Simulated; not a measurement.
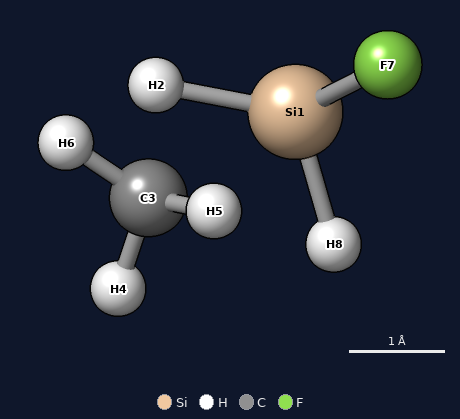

*The starting structure (ball-and-stick view, seen at a tilt; atoms are numbered from 1 in the order of the input).*

Run report: CH5FSi, molecular dynamics (part 1 of 3)

System: CH5FSi.
Method: RKS PBE0/cc-pVDZ.

It belongs to a series of runs on one base structure; here: dynamics from the highest image of the converged band. Figures and captions count atoms from 1; the log counts them from 0 in places.

**Input**
```yaml
crystal:
  periodic: [false, false, false]
  atoms:
    - { symbol: Si, position_ang: [-0.2933, -0.034008, 0.40318] }
    - { symbol: H, position_ang: [0.747341, 0.106634, 1.490133] }
    - { symbol: C, position_ang: [1.90733, -0.033301, 0.402085] }
    - { symbol: H, position_ang: [2.27074, -1.061754, 0.285017] }
    - { symbol: H, position_ang: [1.969159, 0.53916, -0.536733] }
    - { symbol: H, position_ang: [2.47933, 0.497049, 1.177756] }
    - { symbol: F, position_ang: [-0.456129, 1.310742, -0.559296] }
    - { symbol: H, position_ang: [-0.205271, -1.218522, -0.500643] }
basis:
  gaussian: { orbitals: cc-pVDZ }
hamiltonian:
  xc: pbe0
md:
  timestep: 0.5
  n_steps: 200
  ensemble: nve
  temperature: 100.0
  initial_velocities: maxwell_boltzmann
  seed: 2751
```

Machine: 1 thread of AMD EPYC (Zen 5), 64 GiB of memory available, shared host.

Command:
```bash
dft run input.yaml --threads 1 --pin off --max-ram 2048MiB --backend cpu --events-out ev --progress --plain --runs-dir out
```

**The program's output**
```
Engine: dft, x86_64-unknown-linux-gnu
Functional definition: PBE0
  parameter a = 0.25
  parameter kappa = 0.804
  parameter beta = 0.06672455060314922
  exchange = (1 - a)*pbe_x(kappa = kappa, mu = beta*pi^2/3) + a*exact_x
  correlation = pbe_c(beta = beta)
762 factors; integrals over basis functions are off by at most 4.5e-4 eV
mean field evaluation 1: about -11698.2084 eV, gradient 4.9e1 eV
mean field evaluation 2: about -11689.1952 eV, gradient 7.1e1 eV
mean field evaluation 4: about -11703.9493 eV, gradient 5.0e0 eV
mean field evaluation 8: about -11704.0458 eV, gradient 7.2e-2 eV
mean field -11704.04583847 eV, -430.1157512766 hartree, gradient 1.4e-5 eV, S^2 0.000000; 0 other end points of the search recorded, 0 dependent functions left out
the calculation of the forces begins
reference -11704.04586178 eV, -430.1157521330 hartree; 17, 17 occupied and 54, 54 virtual orbitals, 762 factors
md step     0: t =     0.00 fs  T =   100.0 K  F+E_penalty+E_count = -11704.04583847 eV  E_kin = 0.077556 eV  conserved = -11703.96828247 eV  (25 SCF iters)
these checks for a lower state are left out or cut short: starts, cluster_reference, orbital_swaps, neighbouring_geometries, increment
762 factors; integrals over basis functions are off by at most 4.5e-4 eV
mean field evaluation 16: about -11704.0246 eV, gradient 4.0e-1 eV
mean field -11704.04381993 eV, -430.1156770966 hartree, gradient 2.4e-5 eV, S^2 0.000000; 0 other end points of the search recorded, 0 dependent functions left out
the calculation of the forces begins
reference -11704.04384325 eV, -430.1156779535 hartree; 17, 17 occupied and 54, 54 virtual orbitals, 762 factors
md step     1: t =     0.50 fs  T =    97.4 K  F+E_penalty+E_count = -11704.04381993 eV  E_kin = 0.075564 eV  conserved = -11703.96825559 eV  (23 SCF iters)
[... from here on the SCF iterations and repeated set-up lines of each step are left out, up to the last step ...]
md step     2: t =     1.00 fs  T =    90.4 K  F+E_penalty+E_count = -11704.03824958 eV  E_kin = 0.070086 eV  conserved = -11703.96816337 eV  (23 SCF iters)
md step     3: t =     1.50 fs  T =    80.7 K  F+E_penalty+E_count = -11704.03059300 eV  E_kin = 0.062560 eV  conserved = -11703.96803344 eV  (23 SCF iters)
md step     4: t =     2.00 fs  T =    70.9 K  F+E_penalty+E_count = -11704.02289096 eV  E_kin = 0.054981 eV  conserved = -11703.96790983 eV  (23 SCF iters)
md step     5: t =     2.50 fs  T =    63.5 K  F+E_penalty+E_count = -11704.01707518 eV  E_kin = 0.049239 eV  conserved = -11703.96783628 eV  (21 SCF iters)
md step     6: t =     3.00 fs  T =    59.9 K  F+E_penalty+E_count = -11704.01429612 eV  E_kin = 0.046459 eV  conserved = -11703.96783677 eV  (22 SCF iters)
md step     7: t =     3.50 fs  T =    60.1 K  F+E_penalty+E_count = -11704.01455104 eV  E_kin = 0.046645 eV  conserved = -11703.96790573 eV  (22 SCF iters)
md step     8: t =     4.00 fs  T =    62.9 K  F+E_penalty+E_count = -11704.01677034 eV  E_kin = 0.048759 eV  conserved = -11703.96801110 eV  (23 SCF iters)
md step     9: t =     4.50 fs  T =    66.0 K  F+E_penalty+E_count = -11704.01930910 eV  E_kin = 0.051199 eV  conserved = -11703.96811022 eV  (23 SCF iters)
md step    10: t =     5.00 fs  T =    67.6 K  F+E_penalty+E_count = -11704.02060715 eV  E_kin = 0.052439 eV  conserved = -11703.96816771 eV  (23 SCF iters)
md step    11: t =     5.50 fs  T =    66.5 K  F+E_penalty+E_count = -11704.01974090 eV  E_kin = 0.051573 eV  conserved = -11703.96816818 eV  (22 SCF iters)
md step    12: t =     6.00 fs  T =    62.6 K  F+E_penalty+E_count = -11704.01667633 eV  E_kin = 0.048559 eV  conserved = -11703.96811742 eV  (23 SCF iters)
md step    13: t =     6.50 fs  T =    56.9 K  F+E_penalty+E_count = -11704.01218566 eV  E_kin = 0.044148 eV  conserved = -11703.96803747 eV  (23 SCF iters)
md step    14: t =     7.00 fs  T =    51.0 K  F+E_penalty+E_count = -11704.00750734 eV  E_kin = 0.039550 eV  conserved = -11703.96795715 eV  (23 SCF iters)
md step    15: t =     7.50 fs  T =    46.4 K  F+E_penalty+E_count = -11704.00389524 eV  E_kin = 0.035993 eV  conserved = -11703.96790226 eV  (23 SCF iters)
md step    16: t =     8.00 fs  T =    44.3 K  F+E_penalty+E_count = -11704.00220869 eV  E_kin = 0.034320 eV  conserved = -11703.96788871 eV  (23 SCF iters)
md step    17: t =     8.50 fs  T =    44.8 K  F+E_penalty+E_count = -11704.00265832 eV  E_kin = 0.034739 eV  conserved = -11703.96791886 eV  (23 SCF iters)
md step    18: t =     9.00 fs  T =    47.4 K  F+E_penalty+E_count = -11704.00476806 eV  E_kin = 0.036787 eV  conserved = -11703.96798155 eV  (23 SCF iters)
md step    19: t =     9.50 fs  T =    50.9 K  F+E_penalty+E_count = -11704.00755143 eV  E_kin = 0.039496 eV  conserved = -11703.96805564 eV  (23 SCF iters)
md step    20: t =    10.00 fs  T =    53.8 K  F+E_penalty+E_count = -11704.00984706 eV  E_kin = 0.041731 eV  conserved = -11703.96811577 eV  (23 SCF iters)
md step    21: t =    10.50 fs  T =    54.9 K  F+E_penalty+E_count = -11704.01071980 eV  E_kin = 0.042580 eV  conserved = -11703.96813949 eV  (26 SCF iters)
md step    22: t =    11.00 fs  T =    53.8 K  F+E_penalty+E_count = -11704.00981166 eV  E_kin = 0.041697 eV  conserved = -11703.96811482 eV  (23 SCF iters)
md step    23: t =    11.50 fs  T =    50.9 K  F+E_penalty+E_count = -11704.00752322 eV  E_kin = 0.039477 eV  conserved = -11703.96804633 eV  (23 SCF iters)
md step    24: t =    12.00 fs  T =    47.7 K  F+E_penalty+E_count = -11704.00493379 eV  E_kin = 0.036977 eV  conserved = -11703.96795660 eV  (23 SCF iters)
md step    25: t =    12.50 fs  T =    45.9 K  F+E_penalty+E_count = -11704.00344350 eV  E_kin = 0.035563 eV  conserved = -11703.96788017 eV  (23 SCF iters)
md step    26: t =    13.00 fs  T =    46.9 K  F+E_penalty+E_count = -11704.00423607 eV  E_kin = 0.036386 eV  conserved = -11703.96785007 eV  (23 SCF iters)
md step    27: t =    13.50 fs  T =    51.4 K  F+E_penalty+E_count = -11704.00777151 eV  E_kin = 0.039889 eV  conserved = -11703.96788250 eV  (23 SCF iters)
md step    28: t =    14.00 fs  T =    58.8 K  F+E_penalty+E_count = -11704.01354265 eV  E_kin = 0.045575 eV  conserved = -11703.96796732 eV  (23 SCF iters)
md step    29: t =    14.50 fs  T =    67.3 K  F+E_penalty+E_count = -11704.02023299 eV  E_kin = 0.052162 eV  conserved = -11703.96807149 eV  (23 SCF iters)
md step    30: t =    15.00 fs  T =    74.9 K  F+E_penalty+E_count = -11704.02622362 eV  E_kin = 0.058070 eV  conserved = -11703.96815360 eV  (23 SCF iters)
md step    31: t =    15.50 fs  T =    80.0 K  F+E_penalty+E_count = -11704.03023248 eV  E_kin = 0.062051 eV  conserved = -11703.96818113 eV  (23 SCF iters)
md step    32: t =    16.00 fs  T =    82.1 K  F+E_penalty+E_count = -11704.03182139 eV  E_kin = 0.063679 eV  conserved = -11703.96814225 eV  (23 SCF iters)
md step    33: t =    16.50 fs  T =    81.9 K  F+E_penalty+E_count = -11704.03158674 eV  E_kin = 0.063539 eV  conserved = -11703.96804781 eV  (23 SCF iters)
md step    34: t =    17.00 fs  T =    81.3 K  F+E_penalty+E_count = -11704.03099789 eV  E_kin = 0.063073 eV  conserved = -11703.96792484 eV  (24 SCF iters)
md step    35: t =    17.50 fs  T =    82.7 K  F+E_penalty+E_count = -11704.03198033 eV  E_kin = 0.064175 eV  conserved = -11703.96780574 eV  (23 SCF iters)
md step    36: t =    18.00 fs  T =    88.6 K  F+E_penalty+E_count = -11704.03641017 eV  E_kin = 0.068692 eV  conserved = -11703.96771770 eV  (23 SCF iters)
md step    37: t =    18.50 fs  T =   100.6 K  F+E_penalty+E_count = -11704.04568566 eV  E_kin = 0.078010 eV  conserved = -11703.96767564 eV  (23 SCF iters)
md step    38: t =    19.00 fs  T =   119.7 K  F+E_penalty+E_count = -11704.06048931 eV  E_kin = 0.092809 eV  conserved = -11703.96768002 eV  (23 SCF iters)
md step    39: t =    19.50 fs  T =   145.8 K  F+E_penalty+E_count = -11704.08078125 eV  E_kin = 0.113063 eV  conserved = -11703.96771836 eV  (29 SCF iters)
md step    40: t =    20.00 fs  T =   178.2 K  F+E_penalty+E_count = -11704.10600018 eV  E_kin = 0.138230 eV  conserved = -11703.96777005 eV  (28 SCF iters)
md step    41: t =    20.50 fs  T =   216.1 K  F+E_penalty+E_count = -11704.13539939 eV  E_kin = 0.167587 eV  conserved = -11703.96781191 eV  (29 SCF iters)
md step    42: t =    21.00 fs  T =   258.6 K  F+E_penalty+E_count = -11704.16842057 eV  E_kin = 0.200594 eV  conserved = -11703.96782674 eV  (28 SCF iters)
md step    43: t =    21.50 fs  T =   305.8 K  F+E_penalty+E_count = -11704.20497981 eV  E_kin = 0.237168 eV  conserved = -11703.96781223 eV  (25 SCF iters)
md step    44: t =    22.00 fs  T =   358.1 K  F+E_penalty+E_count = -11704.24552458 eV  E_kin = 0.277734 eV  conserved = -11703.96779009 eV  (28 SCF iters)
md step    45: t =    22.50 fs  T =   416.4 K  F+E_penalty+E_count = -11704.29072317 eV  E_kin = 0.322910 eV  conserved = -11703.96781282 eV  (27 SCF iters)
md step    46: t =    23.00 fs  T =   480.6 K  F+E_penalty+E_count = -11704.34070325 eV  E_kin = 0.372743 eV  conserved = -11703.96796015 eV  (27 SCF iters)
md step    47: t =    23.50 fs  T =   548.8 K  F+E_penalty+E_count = -11704.39391225 eV  E_kin = 0.425594 eV  conserved = -11703.96831802 eV  (26 SCF iters)
md step    48: t =    24.00 fs  T =   615.1 K  F+E_penalty+E_count = -11704.44594169 eV  E_kin = 0.477010 eV  conserved = -11703.96893133 eV  (26 SCF iters)
md step    49: t =    24.50 fs  T =   669.6 K  F+E_penalty+E_count = -11704.48903027 eV  E_kin = 0.519298 eV  conserved = -11703.96973248 eV  (26 SCF iters)
md step    50: t =    25.00 fs  T =   699.9 K  F+E_penalty+E_count = -11704.51330305 eV  E_kin = 0.542841 eV  conserved = -11703.97046173 eV  (28 SCF iters)
md step    51: t =    25.50 fs  T =   696.4 K  F+E_penalty+E_count = -11704.51079748 eV  E_kin = 0.540136 eV  conserved = -11703.97066120 eV  (27 SCF iters)
md step    52: t =    26.00 fs  T =   660.4 K  F+E_penalty+E_count = -11704.48208146 eV  E_kin = 0.512190 eV  conserved = -11703.96989146 eV  (28 SCF iters)
md step    53: t =    26.50 fs  T =   610.9 K  F+E_penalty+E_count = -11704.44203295 eV  E_kin = 0.473827 eV  conserved = -11703.96820590 eV  (27 SCF iters)
md step    54: t =    27.00 fs  T =   582.2 K  F+E_penalty+E_count = -11704.41801800 eV  E_kin = 0.451518 eV  conserved = -11703.96649997 eV  (28 SCF iters)
md step    55: t =    27.50 fs  T =   606.3 K  F+E_penalty+E_count = -11704.43626342 eV  E_kin = 0.470247 eV  conserved = -11703.96601623 eV  (28 SCF iters)
md step    56: t =    28.00 fs  T =   692.3 K  F+E_penalty+E_count = -11704.50407391 eV  E_kin = 0.536919 eV  conserved = -11703.96715526 eV  (29 SCF iters)
md step    57: t =    28.50 fs  T =   819.0 K  F+E_penalty+E_count = -11704.60421511 eV  E_kin = 0.635158 eV  conserved = -11703.96905699 eV  (28 SCF iters)
md step    58: t =    29.00 fs  T =   949.7 K  F+E_penalty+E_count = -11704.70707723 eV  E_kin = 0.736539 eV  conserved = -11703.97053795 eV  (28 SCF iters)
md step    59: t =    29.50 fs  T =  1053.4 K  F+E_penalty+E_count = -11704.78803983 eV  E_kin = 0.816970 eV  conserved = -11703.97106942 eV  (29 SCF iters)
md step    60: t =    30.00 fs  T =  1115.8 K  F+E_penalty+E_count = -11704.83615869 eV  E_kin = 0.865338 eV  conserved = -11703.97082063 eV  (28 SCF iters)
md step    61: t =    30.50 fs  T =  1137.8 K  F+E_penalty+E_count = -11704.85262761 eV  E_kin = 0.882427 eV  conserved = -11703.97020095 eV  (28 SCF iters)
md step    62: t =    31.00 fs  T =  1129.0 K  F+E_penalty+E_count = -11704.84511005 eV  E_kin = 0.875585 eV  conserved = -11703.96952487 eV  (26 SCF iters)
md step    63: t =    31.50 fs  T =  1101.2 K  F+E_penalty+E_count = -11704.82296100 eV  E_kin = 0.854023 eV  conserved = -11703.96893753 eV  (28 SCF iters)
md step    64: t =    32.00 fs  T =  1065.4 K  F+E_penalty+E_count = -11704.79477776 eV  E_kin = 0.826310 eV  conserved = -11703.96846771 eV  (29 SCF iters)
md step    65: t =    32.50 fs  T =  1031.0 K  F+E_penalty+E_count = -11704.76770451 eV  E_kin = 0.799609 eV  conserved = -11703.96809549 eV  (29 SCF iters)
md step    66: t =    33.00 fs  T =  1005.4 K  F+E_penalty+E_count = -11704.74753555 eV  E_kin = 0.779736 eV  conserved = -11703.96779981 eV  (30 SCF iters)
md step    67: t =    33.50 fs  T =   994.5 K  F+E_penalty+E_count = -11704.73890387 eV  E_kin = 0.771321 eV  conserved = -11703.96758282 eV  (30 SCF iters)
md step    68: t =    34.00 fs  T =  1002.8 K  F+E_penalty+E_count = -11704.74518203 eV  E_kin = 0.777710 eV  conserved = -11703.96747230 eV  (29 SCF iters)
md step    69: t =    34.50 fs  T =  1032.2 K  F+E_penalty+E_count = -11704.76803834 eV  E_kin = 0.800528 eV  conserved = -11703.96751037 eV  (28 SCF iters)
md step    70: t =    35.00 fs  T =  1081.9 K  F+E_penalty+E_count = -11704.80681799 eV  E_kin = 0.839082 eV  conserved = -11703.96773589 eV  (29 SCF iters)
md step    71: t =    35.50 fs  T =  1147.3 K  F+E_penalty+E_count = -11704.85800505 eV  E_kin = 0.889831 eV  conserved = -11703.96817436 eV  (29 SCF iters)
md step    72: t =    36.00 fs  T =  1219.9 K  F+E_penalty+E_count = -11704.91492816 eV  E_kin = 0.946091 eV  conserved = -11703.96883667 eV  (29 SCF iters)
md step    73: t =    36.50 fs  T =  1286.9 K  F+E_penalty+E_count = -11704.96776391 eV  E_kin = 0.998056 eV  conserved = -11703.96970749 eV  (29 SCF iters)
md step    74: t =    37.00 fs  T =  1332.4 K  F+E_penalty+E_count = -11705.00405681 eV  E_kin = 1.033365 eV  conserved = -11703.97069191 eV  (29 SCF iters)
md step    75: t =    37.50 fs  T =  1339.8 K  F+E_penalty+E_count = -11705.01057278 eV  E_kin = 1.039065 eV  conserved = -11703.97150765 eV  (29 SCF iters)
md step    76: t =    38.00 fs  T =  1297.6 K  F+E_penalty+E_count = -11704.97794298 eV  E_kin = 1.006333 eV  conserved = -11703.97161023 eV  (28 SCF iters)
md step    77: t =    38.50 fs  T =  1209.9 K  F+E_penalty+E_count = -11704.90874755 eV  E_kin = 0.938345 eV  conserved = -11703.97040226 eV  (28 SCF iters)
md step    78: t =    39.00 fs  T =  1105.6 K  F+E_penalty+E_count = -11704.82535371 eV  E_kin = 0.857425 eV  conserved = -11703.96792883 eV  (28 SCF iters)
md step    79: t =    39.50 fs  T =  1034.0 K  F+E_penalty+E_count = -11704.76744265 eV  E_kin = 0.801903 eV  conserved = -11703.96553986 eV  (28 SCF iters)
md step    80: t =    40.00 fs  T =  1039.4 K  F+E_penalty+E_count = -11704.77126228 eV  E_kin = 0.806109 eV  conserved = -11703.96515370 eV  (28 SCF iters)
md step    81: t =    40.50 fs  T =  1128.4 K  F+E_penalty+E_count = -11704.84236777 eV  E_kin = 0.875146 eV  conserved = -11703.96722143 eV  (26 SCF iters)
md step    82: t =    41.00 fs  T =  1262.8 K  F+E_penalty+E_count = -11704.94950648 eV  E_kin = 0.979371 eV  conserved = -11703.97013589 eV  (29 SCF iters)
md step    83: t =    41.50 fs  T =  1386.5 K  F+E_penalty+E_count = -11705.04733888 eV  E_kin = 1.075306 eV  conserved = -11703.97203302 eV  (29 SCF iters)
md step    84: t =    42.00 fs  T =  1459.1 K  F+E_penalty+E_count = -11705.10393816 eV  E_kin = 1.131617 eV  conserved = -11703.97232131 eV  (29 SCF iters)
md step    85: t =    42.50 fs  T =  1469.5 K  F+E_penalty+E_count = -11705.11114457 eV  E_kin = 1.139676 eV  conserved = -11703.97146845 eV  (29 SCF iters)
md step    86: t =    43.00 fs  T =  1429.7 K  F+E_penalty+E_count = -11705.07901452 eV  E_kin = 1.108841 eV  conserved = -11703.97017316 eV  (29 SCF iters)
md step    87: t =    43.50 fs  T =  1362.6 K  F+E_penalty+E_count = -11705.02570325 eV  E_kin = 1.056781 eV  conserved = -11703.96892196 eV  (29 SCF iters)
md step    88: t =    44.00 fs  T =  1291.7 K  F+E_penalty+E_count = -11704.96977608 eV  E_kin = 1.001825 eV  conserved = -11703.96795077 eV  (29 SCF iters)
md step    89: t =    44.50 fs  T =  1236.2 K  F+E_penalty+E_count = -11704.92611994 eV  E_kin = 0.958784 eV  conserved = -11703.96733607 eV  (29 SCF iters)
```

Timing: the PBE0/cc-pVDZ dynamics run behind this (8 atoms in its input) took 3 min (wall time) on one thread of AMD EPYC 9R45 (Zen 5). The machine was shared, and the program was a development build.
